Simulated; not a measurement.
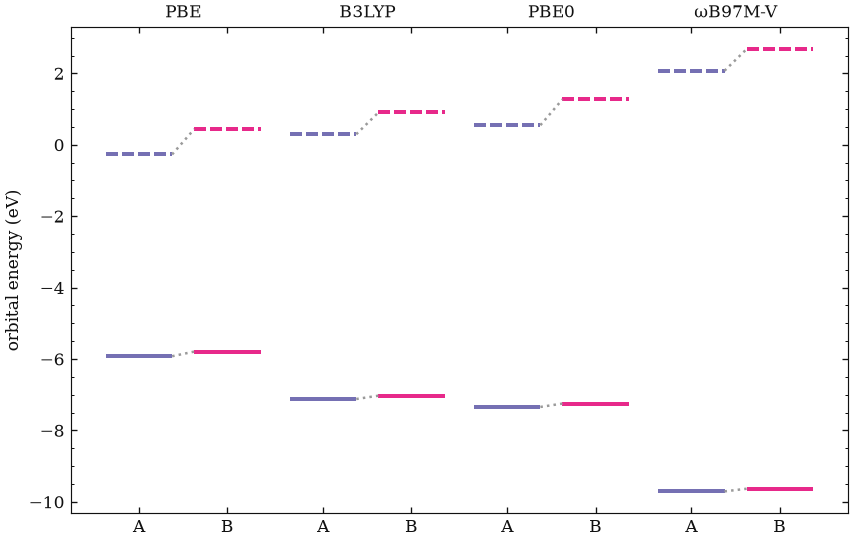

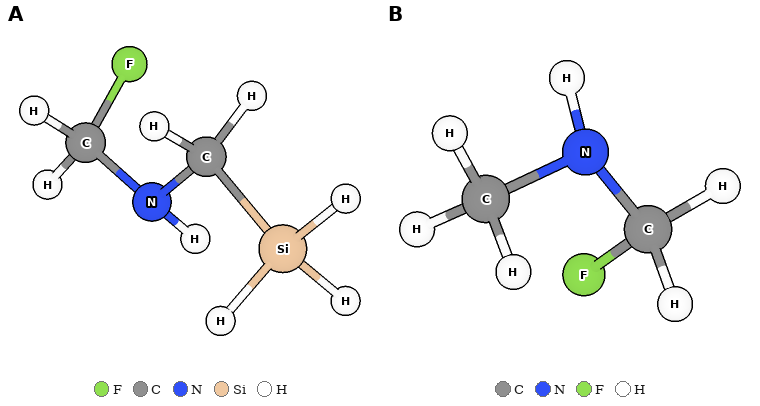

One change: A, C₂H₈FNSi (SMILES FCNC[SiH3]), becomes B, C₂H₆FN (SMILES CNCF). SiH₃ on C is replaced by H. HOMO (solid) and LUMO (dashed) computed in def2-TZVPP at PBE0-D4/def2-TZVP geometries, both minima by their frequencies, gas phase. Empty levels above zero depend strongly on the basis.

Question: What does the change do to HOMO and LUMO?

Answer: PBE: the HOMO rises by 0.13 eV, the LUMO rises by 0.71 eV, and the separation goes from 5.65 to 6.23 eV. B3LYP: the HOMO rises by 0.09 eV, the LUMO rises by 0.61 eV, and the separation goes from 7.42 to 7.93 eV. PBE0: the HOMO rises by 0.09 eV, the LUMO rises by 0.72 eV, and the separation goes from 7.89 to 8.52 eV. ωB97M-V: the HOMO rises by 0.07 eV, the LUMO rises by 0.60 eV, and the separation goes from 11.78 to 12.31 eV.

Question: Do the functionals agree on the effect?

Answer: They agree on the direction for both levels; the HOMO shift lies between 0.07 and 0.13 eV and the LUMO shift between 0.60 and 0.72 eV, while the separations themselves differ by up to 6.1 eV between functionals.

Known limits of this run: one conformer of each flexible molecule.
